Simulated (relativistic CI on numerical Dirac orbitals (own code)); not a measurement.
Run report: Nb⁴⁺, relativistic CI calculation

Nb⁴⁺. Computed at this level: Dirac-Coulomb-Breit CI, KLI orbitals optimised for each configuration, model QED (radiative potential, 1s self-energy scaled to tabulated hydrogen-like ionisation energies), valence Slater integrals scaled by 0.7, multiplet model of photoemission in the sudden approximation in a parametric crystal field (relativistic CI on numerical Dirac orbitals, in-house).

The input:
```
atom Nb  Z=41  charge=4  electrons=37
nucleus A=93  rms_radius_fm=4.3240
hamiltonian dirac-coulomb  breit=on  qed=on  c_scale=1
orbitals kli  potential=per-configuration
slater_scale 0.7
correlation none
mixing on
configurations
  [Kr] 4d
  [Ar] 3d10 4s2 4p5 4d
end
photoemission 4p T=300 lorentz=1.68 gauss=0.6
crystal_field Oh 10Dq=58300
```

Hardware: 1 CPU thread, shared host.

The program writes its results to a structured record and prints no log; tables and figures of this report are taken from that record.

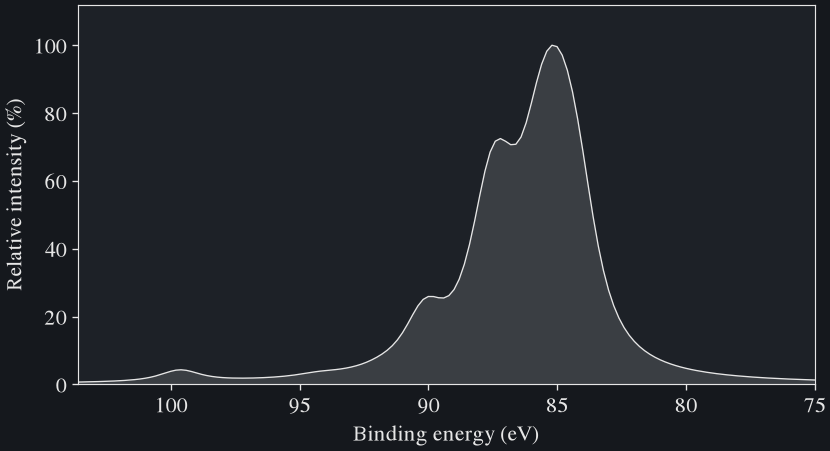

*4p photoemission of Nb⁴⁺, [Kr] 4d, in a field of Oh symmetry with 10Dq = 58,300 cm⁻¹. Multiplet model: relativistic Dirac–Coulomb–Breit theory, one configuration a step, Slater integrals scaled by 0.7, 300 K, Voigt broadening (Lorentzian 1.68 eV, Gaussian 0.6 eV full widths), computed with a radial Dirac CI code.*

The main maxima lie at 85.1 eV (100) and 87.2 eV (72), heights in % of the largest; the centroid is at 86.4 eV. The ground state has S = 0.50.

Results in brief:

```
quantity      value
 outcome  converged
```

Notes:

Caveats: free-ion energies without screening by ligands, so binding energies differ from solids by tens of eV.
